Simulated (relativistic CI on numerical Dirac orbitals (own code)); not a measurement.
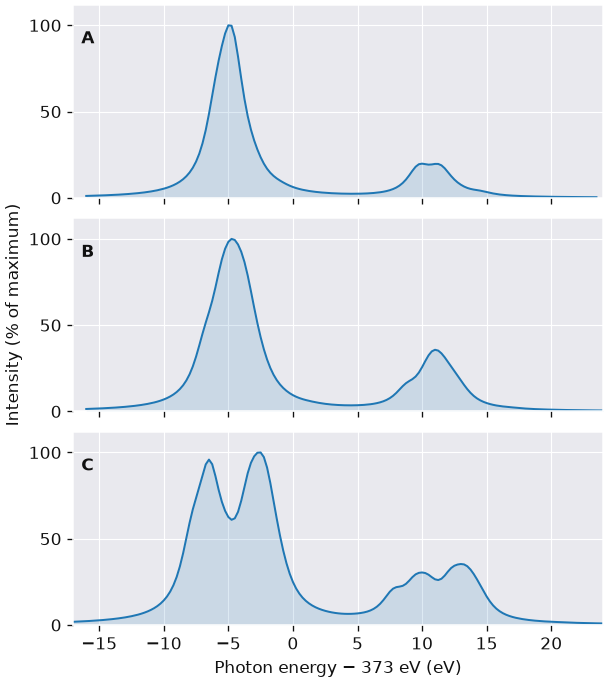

M₂,₃ X-ray absorption of Nb³⁺ (niobium, Z = 41), [Kr] 4d², in 3 environments. Multiplet model: relativistic Dirac–Coulomb–Breit theory, one configuration a step, Slater integrals scaled by 0.8, 80 K, Voigt broadening (Lorentzian 2 eV, Gaussian 0.4 eV full widths), computed with a radial Dirac CI code.

(1) no crystal field (free ion)
(2) a field of Oh symmetry with 10Dq = 16,550 cm⁻¹
(3) a field of Oh symmetry with 10Dq = 36,000 cm⁻¹

Question: Which panel belongs to which field?

Answer: A is (1), maxima at 368.1 eV (100) and 383.0 eV (20); B is (2), maxima at 368.3 eV (100) and 384.0 eV (36); C is (3), maxima at 366.5 eV (96), 370.4 eV (100), 383.0 eV (30) and 386.0 eV (35) (heights in % of each maximum). The ground-state spin is S = 1.00 in all.

Limits of the model: free-ion energies, so absolute edge positions are off by a few eV from solids.
